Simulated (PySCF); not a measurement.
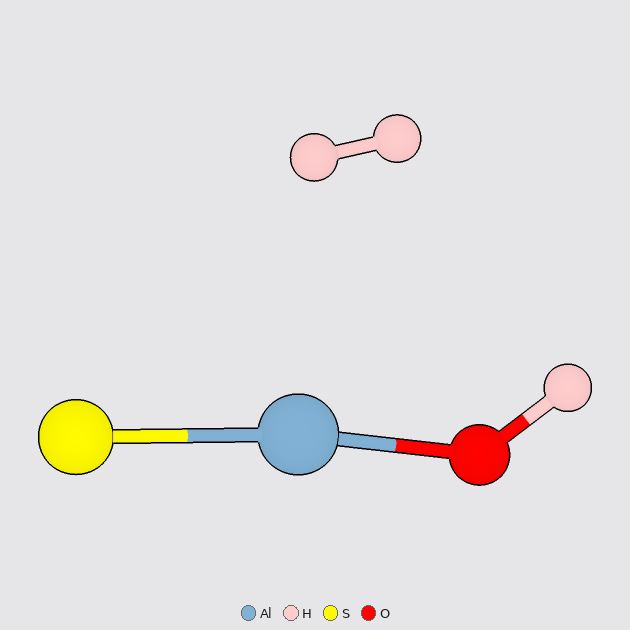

The picture shows a molecular structure as a ball-and-stick model. Every bond is drawn as one stick, whatever its order.

The geometry was computed by an optimisation with PBE0-D4/def2-TZVP. No frequency run is at hand to confirm it as a minimum.

**What is the molecular formula?**

AlH₃OS, 6 atoms: 1 aluminium, 3 hydrogen, 1 oxygen and 1 sulfur. Judged by distances it falls into 2 fragments: AlHOS, H2.

**Count the bonded pairs by element.**

1 O–H, 1 H–H, 1 Al–S, 1 Al–O. Sticks follow a distance rule.

Time and hardware: a run of the PBE0-D4/def2-TZVP calculation behind this (6 atoms in its input) took 66 s (wall time) on 4 threads of Arm Neoverse V2. The host was shared with other jobs, which can slow a run.
